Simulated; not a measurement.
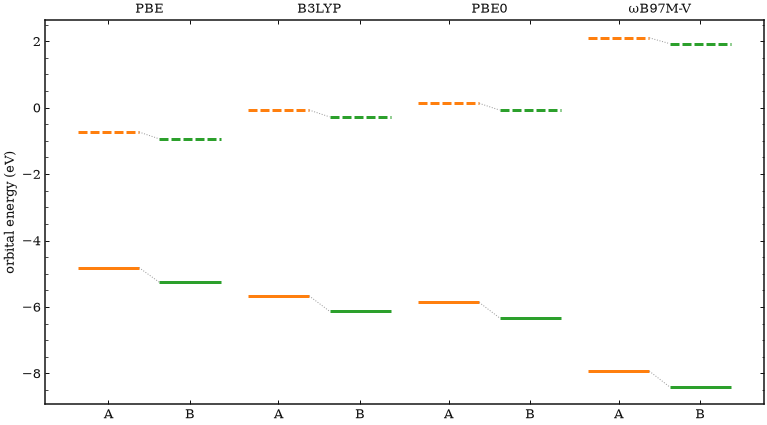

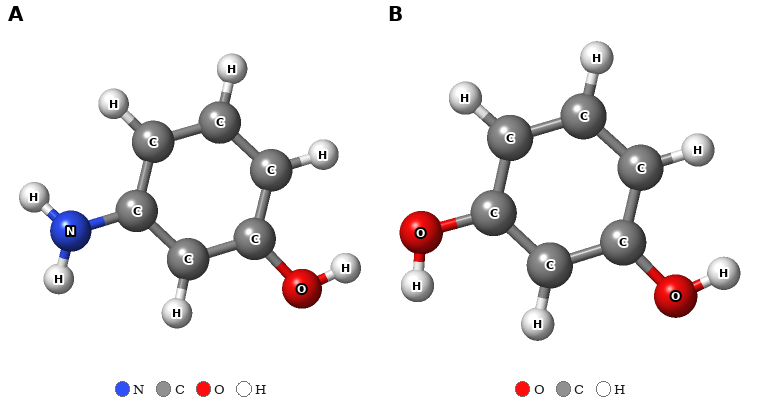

One change: A, C₆H₇NO (SMILES Nc1cccc(O)c1), becomes B, C₆H₆O₂ (SMILES Oc1cccc(O)c1). NH₂ on C is replaced by OH. HOMO (solid) and LUMO (dashed) computed in def2-TZVPP at PBE0-D4/def2-TZVP geometries, both minima by their frequencies, gas phase. Empty levels above zero depend strongly on the basis.

**What does the change do to HOMO and LUMO?**

PBE: the HOMO falls by 0.44 eV, the LUMO falls by 0.21 eV, and the separation goes from 4.08 to 4.32 eV. B3LYP: the HOMO falls by 0.46 eV, the LUMO falls by 0.21 eV, and the separation goes from 5.59 to 5.85 eV. PBE0: the HOMO falls by 0.47 eV, the LUMO falls by 0.20 eV, and the separation goes from 5.99 to 6.26 eV. ωB97M-V: the HOMO falls by 0.48 eV, the LUMO falls by 0.18 eV, and the separation goes from 10.03 to 10.34 eV.

**Do the functionals agree on the effect?**

They agree on the direction for both levels; the HOMO shift lies between −0.48 and −0.44 eV and the LUMO shift between −0.21 and −0.18 eV, while the separations themselves differ by up to 6.0 eV between functionals.
